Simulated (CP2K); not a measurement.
**CH8BNSi (SMILES BN(C)[SiH3]): B3LYP/6-31G(d) (spherical functions)**

Aim: the energy change on altering one bond length of CH8BNSi at B3LYP/6-31G* (spherical functions), from 2 runs. 

Program for the calculation: CP2K 2026.2.

5 further runs of the same task are left out: 2 that didn't finish, 3 set aside as unsound or not needed.

## (1) The system as given

The species is CH8BNSi (12 atoms), meant as a singlet with charge 0. SMILES: `BN(C)[SiH3]`. The shape is that of a PBE0-D4/def2-TZVP optimisation.

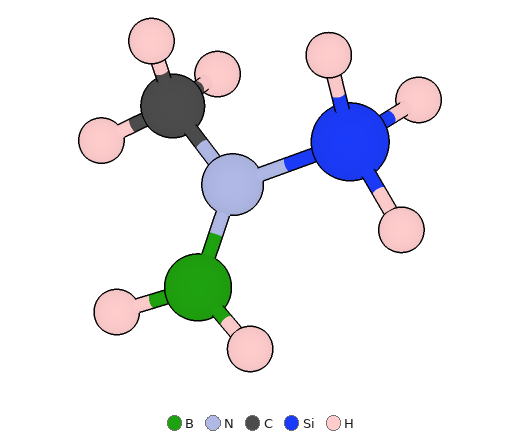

The structure, seen from a chosen angle (boron green, nitrogen light blue, carbon dark grey, silicon blue, hydrogen pink).

## (2) A single-point energy at B3LYP/6-31G(d) (spherical functions)

Contents of job.inp:

```
&GLOBAL
  PROJECT job
  RUN_TYPE ENERGY
  PRINT_LEVEL MEDIUM
&END GLOBAL
&FORCE_EVAL
  METHOD QS
  &DFT
    BASIS_SET_FILE_NAME ./6_31gs.basis
    POTENTIAL_FILE_NAME POTENTIAL
    &QS
      METHOD GAPW
      EPS_DEFAULT 1.0E-10
    &END QS
    &MGRID
      CUTOFF 280
      REL_CUTOFF 50
      NGRIDS 4
    &END MGRID
    &POISSON
      PERIODIC NONE
      POISSON_SOLVER MULTIPOLE
    &END POISSON
    &SCF
      SCF_GUESS ATOMIC
      EPS_SCF 1.0E-07
      MAX_SCF 80
      ADDED_MOS 3
      &DIAGONALIZATION
        ALGORITHM STANDARD
      &END DIAGONALIZATION
      &MIXING
        METHOD DIRECT_P_MIXING
        ALPHA 0.4
      &END MIXING
    &END SCF
    &XC
      &XC_FUNCTIONAL
        &HYB_GGA_XC_B3LYP
        &END HYB_GGA_XC_B3LYP
      &END XC_FUNCTIONAL
      &HF
        FRACTION 0.2
        &SCREENING
          EPS_SCHWARZ 1.0E-10
        &END SCREENING
        &MEMORY
          MAX_MEMORY 1050
        &END MEMORY
      &END HF
    &END XC
    &PRINT
      &MOMENTS
        PERIODIC F
        REFERENCE COM
        MAX_MOMENT 1
      &END MOMENTS
      &MO ON
        ENERGIES T
        OCCUPATION_NUMBERS T
        NDIGITS 6
        &EACH
          QS_SCF 0
        &END EACH
        ADD_LAST NUMERIC
      &END MO
      &LOWDIN ON
      &END LOWDIN
      &HIRSHFELD OFF
      &END HIRSHFELD
    &END PRINT
  &END DFT
  &SUBSYS
    &CELL
      ABC 11.1 10.4 11.5
      PERIODIC NONE
    &END CELL
    &COORD
      B      6.333700     6.407250     7.024550
      N      5.514700     5.709950     6.135350
      C      4.081300     5.564150     6.360950
      Si     6.136800     4.955850     4.683050
      H      7.504900     6.497750     6.793050
      H      5.848700     6.902450     8.003750
      H      3.800500     6.068050     7.285750
      H      3.505900     6.001650     5.538750
      H      3.799800     4.509150     6.441250
      H      5.841500     3.497550     4.719850
      H      7.594100     5.190450     4.595450
      H      5.441700     5.524450     3.496250
    &END COORD
    &KIND B
      BASIS_SET 6-31Gs
      POTENTIAL ALL
      LEBEDEV_GRID 194
      RADIAL_GRID 100
    &END KIND
    &KIND N
      BASIS_SET 6-31Gs
      POTENTIAL ALL
      LEBEDEV_GRID 194
      RADIAL_GRID 100
    &END KIND
    &KIND C
      BASIS_SET 6-31Gs
      POTENTIAL ALL
      LEBEDEV_GRID 194
      RADIAL_GRID 100
    &END KIND
    &KIND Si
      BASIS_SET 6-31Gs
      POTENTIAL ALL
      LEBEDEV_GRID 194
      RADIAL_GRID 100
    &END KIND
    &KIND H
      BASIS_SET 6-31Gs
      POTENTIAL ALL
      LEBEDEV_GRID 194
      RADIAL_GRID 100
    &END KIND
  &END SUBSYS
&END FORCE_EVAL
```

On the command line:

```
$ OMP_NUM_THREADS=1 cp2k.psmp -i job.inp -o job.out
```

What it wrote:

```text
CP2K| version string:                                       CP2K version 2026.2
[...]
 GLOBAL| Method name                                                        CP2K
[...]
 GLOBAL| Run type                                                         ENERGY
[...]
 DFT| Spin restricted Kohn-Sham (RKS) calculation                            RKS
 DFT| Multiplicity                                                             1
[...]
 DFT| Charge                                                                   0
[...]
 FUNCTIONAL| HYB_GGA_XC_B3LYP:
[...]
 QS| Method:                                                                GAPW
[...]
 QS| Density cutoff [a.u.]:                                                140.0
[...]
 QS| Relative density cutoff [a.u.]:                                        25.0
[...]
                             - Atoms:                                         12
[...]
                             - Spherical basis functions:                     76
[...]
 Number of electrons:                                                         40
[...]
     1 P_Mix/Diag. 0.40E+00    5.5     0.78209098      -412.5605299998 -4.13E+02
[...]
    14 DIIS/Diag.  0.16E-06    1.5     0.00000008      -412.0519588996 -3.98E-13
  *** SCF run converged in    14 steps ***
[...]
  Overlap energy of the core charge distribution:               0.00001762471449
  Self energy of the core charge distribution:               -230.10886008672540
  Core Hamiltonian energy:                                   -178.73821135115935
  Hartree energy:                                              74.48898471166602
  Exchange-correlation energy:                                -11.67222609782489
  Hartree-Fock Exchange energy:                                -7.78873347622927
[...]
                     Mulliken Population Analysis
 #  Atom  Element  Kind  Atomic population                           Net charge
       1     B        1          4.905167                              0.094833
       2     N        2          7.415333                             -0.415333
       3     C        3          6.314907                             -0.314907
       4     Si       4         13.532773                              0.467227
       5     H        5          1.046019                             -0.046019
       6     H        5          1.049324                             -0.049324
       7     H        5          0.830966                              0.169034
       8     H        5          0.840259                              0.159741
       9     H        5          0.839889                              0.160111
      10     H        5          1.081525                             -0.081525
      11     H        5          1.061961                             -0.061961
      12     H        5          1.081878                             -0.081878
[...]
  Dipole moment [Debye]
    X= -0.1251745E+01 Y= -0.6540528E+00 Z= -0.6674126E+00  Total=      1.5620789
 ENERGY| Total FORCE_EVAL ( QS ) energy [hartree]           -412.051958899602539
[...]
```

Run time: 26 s. Hardware: 1 thread of Arm Neoverse V2, shared host; peak memory 0.74 GiB.

## (3) The distorted shape at the same level

Contents of run.inp:

```
&global
   project run
   run_type ENERGY
   print_level MEDIUM
&end global
&force_eval
   method QUICKSTEP
   &dft
      basis_set_file_name ./6_31gs.basis
      potential_file_name POTENTIAL
      &qs
         method GAPW
         eps_default 1.0E-10
      &end qs
      &mgrid
         cutoff 280
         rel_cutoff 50
         ngrids 4
      &end mgrid
      &poisson
         periodic NONE
         poisson_solver MULTIPOLE
      &end poisson
      &scf
         scf_guess ATOMIC
         eps_scf 1.0E-06
         max_scf 40
         &ot
            minimizer DIIS
            preconditioner FULL_ALL
         &end ot
         &outer_scf
            eps_scf 1.0E-06
            max_scf 8
         &end outer_scf
      &end scf
      # exchange and correlation
      &xc
         &xc_functional
            &hyb_gga_xc_b3lyp
            &end hyb_gga_xc_b3lyp
         &end xc_functional
         # exact exchange
         &hf
            fraction 0.2
            &screening
               eps_schwarz 1.0E-10
            &end screening
            &memory
               max_memory 1050
            &end memory
         &end hf
      &end xc
      &print
         &moments
            periodic F
            reference COM
            max_moment 1
         &end moments
         &mo_cubes
            nlumo 5
            nhomo -1
            write_cube F
         &end mo_cubes
         &lowdin ON
         &end lowdin
         &hirshfeld OFF
         &end hirshfeld
      &end print
   &end dft
   # atoms, cell and kinds
   &subsys
      # box in angstrom
      &cell
         abc 11.4 10.4 11.5
         periodic NONE
      &end cell
      &coord
         UNIT bohr
         B      2.2251090     1.1619302     2.8634396
         N      0.6774234    -0.1557758     1.1830952
         C     -2.0313101    -0.4312979     1.6094174
         Si     1.8530220    -1.5808183    -1.5613541
         H      4.4383563     1.3329504     2.4259680
         H      1.3085919     2.0977226     4.7138595
         H     -2.5619452     0.5209351     3.3570361
         H     -3.6622892     0.8088028    -0.7211195
         H     -2.5632680    -2.4249589     1.7611624
         H      1.2949858    -4.3366059    -1.4918122
         H      4.6069199    -1.1374885    -1.7268941
         H      0.5394733    -0.5063200    -3.8040810
      &end coord
      &topology
         &center_coordinates
         &end center_coordinates
      &end topology
      &kind B
         basis_set 6-31Gs
         potential ALL
         lebedev_grid 194
         radial_grid 100
      &end kind
      &kind N
         basis_set 6-31Gs
         potential ALL
         lebedev_grid 194
         radial_grid 100
      &end kind
      &kind C
         basis_set 6-31Gs
         potential ALL
         lebedev_grid 194
         radial_grid 100
      &end kind
      &kind Si
         basis_set 6-31Gs
         potential ALL
         lebedev_grid 194
         radial_grid 100
      &end kind
      &kind H
         basis_set 6-31Gs
         potential ALL
         lebedev_grid 194
         radial_grid 100
      &end kind
   &end subsys
&end force_eval
```

On the command line:

```
$ OMP_NUM_THREADS=1 cp2k.psmp -i run.inp > run.out 2>&1
```

What it wrote, shortened:

```text
CP2K| version string:                                       CP2K version 2026.2
[...]
 GLOBAL| Method name                                                        CP2K
[...]
 GLOBAL| Run type                                                         ENERGY
[...]
 DFT| Spin restricted Kohn-Sham (RKS) calculation                            RKS
 DFT| Multiplicity                                                             1
[...]
 DFT| Charge                                                                   0
[...]
 FUNCTIONAL| HYB_GGA_XC_B3LYP:
[...]
 QS| Method:                                                                GAPW
[...]
 QS| Density cutoff [a.u.]:                                                140.0
[...]
 QS| Relative density cutoff [a.u.]:                                        25.0
[...]
                             - Atoms:                                         12
[...]
                             - Spherical basis functions:                     76
[...]
 Number of electrons:                                                         40
[...]
     1 OT DIIS     0.15E+00    5.5     0.24618189      -400.2426242197 -4.00E+02
[...]
     3 OT DIIS     0.15E+00    1.5     0.00000099      -411.9815438064 -7.74E-10
  *** SCF run converged in     3 steps ***
[...]
  Overlap energy of the core charge distribution:               0.00001684892104
  Self energy of the core charge distribution:               -230.10886008672540
  Core Hamiltonian energy:                                   -179.05394443926886
  Hartree energy:                                              74.77411535689340
  Exchange-correlation energy:                                -11.57134251666567
  Hartree-Fock Exchange energy:                                -7.75822003829311
[...]
                     Mulliken Population Analysis
 #  Atom  Element  Kind  Atomic population                           Net charge
       1     B        1          4.901757                              0.098243
       2     N        2          7.402144                             -0.402144
       3     C        3          6.222491                             -0.222491
       4     Si       4         13.527255                              0.472745
[...]
 HOMO - LUMO gap [eV] :    6.962363
 ENERGY| Total FORCE_EVAL ( QS ) energy [hartree]           -411.981543806360548
[...]
```

Run time: 70 s. Hardware: 1 thread of Arm Neoverse V2, shared host; peak memory 0.74 GiB.

## (4) Outcome

At B3LYP/6-31G* (spherical functions):

| quantity | value |
| --- | --- |
| first shape: total energy | -412.05196 Eh |
| first shape: dipole moment | 1.56 D |
| first shape: HOMO energy | -7.56 eV |
| first shape: LUMO energy | 0.31 eV |
| first shape: HOMO–LUMO gap | 7.87 eV |
| distorted shape: total energy | -411.98154 Eh |
| distorted shape: dipole moment | 1.07 D |
| distorted shape: HOMO energy | -7.44 eV |
| distorted shape: LUMO energy | -0.48 eV |
| distorted shape: HOMO–LUMO gap | 6.96 eV |
| energy change with the C3–H8 bond stretched from 1.095 to 1.642 Å | 1.916 eV |

What this shows: With the C3–H8 bond stretched from 1.095 to 1.642 Å the energy rises by 1.92 eV (44 kcal/mol). The first shape isn't relaxed at this level, so the change isn't measured from a minimum.
